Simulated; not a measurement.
# CH$_{7}$BSi: what the fields show

Input

```
crystal:
  periodic: [false, false, false]
  atoms:
    - {symbol: B, position_ang: [-1.375582, 0.651664, -1.264489]}
    - {symbol: Si, position_ang: [0.191912, 0.733877, -0.009492]}
    - {symbol: C, position_ang: [0.712458, -0.896120, 0.759321]}
    - {symbol: H, position_ang: [-1.965559, -0.356761, -1.525743]}
    - {symbol: H, position_ang: [-1.758017, 1.655833, -1.792272]}
    - {symbol: H, position_ang: [-0.151152, 1.714101, 1.066980]}
    - {symbol: H, position_ang: [1.338871, 1.325872, -0.765260]}
    - {symbol: H, position_ang: [0.990873, -1.616507, -0.013436]}
    - {symbol: H, position_ang: [1.568452, -0.764511, 1.424576]}
    - {symbol: H, position_ang: [-0.105718, -1.327964, 1.340467]}
basis:
  gaussian: {orbitals: def2-TZVPP}
hamiltonian: {xc: pbe0, dispersion: d4}
output: {orbitals: {seedname: orbitals}}
```

Launched as:

```sh
dft run in.yaml --threads 2 --pin off --events-out ev --progress --plain --max-ram 4352MiB
```

Geometry: PBE0-D4/def2-TZVP.

These are results of an electronic-structure code, RKS PBE0-D4/def2-TZVPP, not measurements.

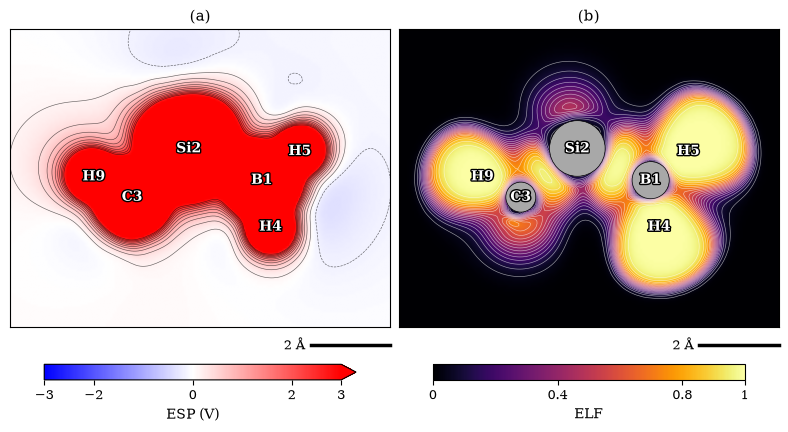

Figure 1. (a) electrostatic potential; (b) electron localisation function on the plane of atoms Si2, B1 and H4. Grey discs cover the atomic cores in the ELF map.

### What does the map show?

- Atoms in the plane: B, Si, C and H.
- C–Si (1.88 Å): the ELF peaks at about 0.95 between the atoms: a shared electron pair.
- Si–B (2.01 Å): the ELF peaks at about 1 between the atoms (a shared electron pair).
- C–H (1.09 Å): the ELF climbs to about 1 towards the hydrogen, as it does in any bond to H; a covalent bond by its length.
- B–H (1.20 Å): the ELF climbs to about 1 towards the hydrogen: a covalent bond by its length.
- In this plane, outside the dense part of the molecule, the potential is most negative (−0.4 V) near H5.

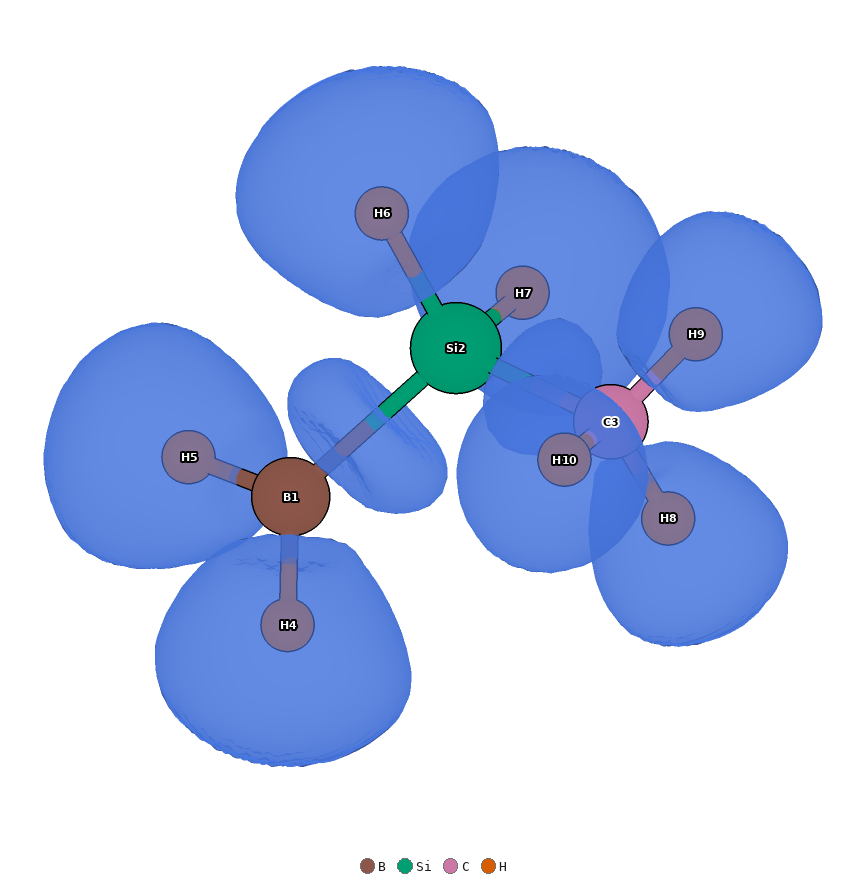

Figure 2. Isosurface of the electron localisation function at 0.8 (blue), seen at an oblique angle. Core shells and regions of very low density are left out.

### Identify the bonds, lone pairs and shells in this picture.

The ELF exceeds this value in one region between bonded B–Si atoms (shared pairs), one region between bonded C–Si atoms (shared pairs) and seven regions around hydrogen nuclei.

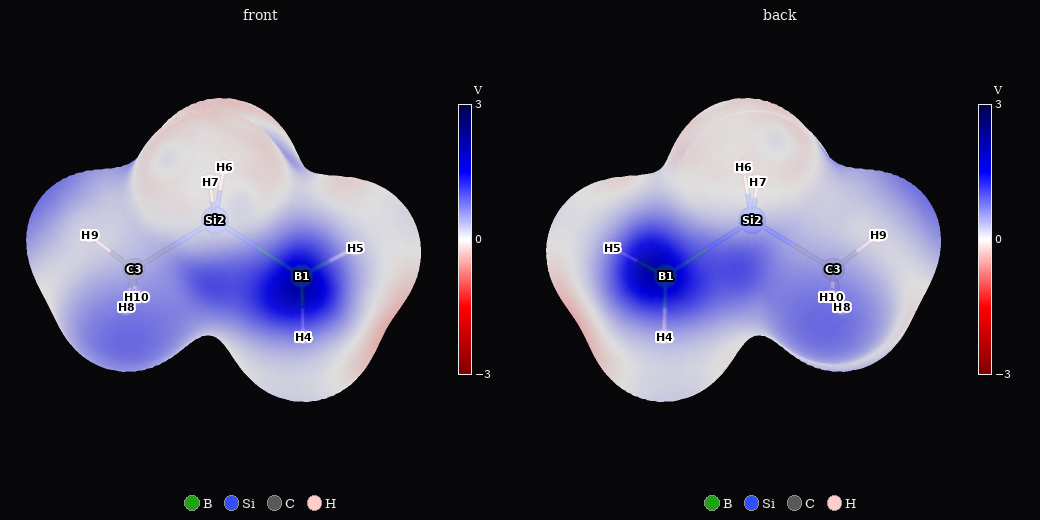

Figure 3. The electrostatic potential painted on the density surface at 0.002 e/bohr³, seen from the front and from behind; red is negative and blue positive.

### Where is the surface potential most negative and most positive?

The most negative region (about −0.4 V) lies over H4, the most positive (about +2.0 V) over B1.

The PBE0-D4/def2-TZVPP run behind this (10 atoms in its input) took 2.4 s (wall time) on 2 threads of Arm Neoverse V2. The host was shared, and the program was a development build.
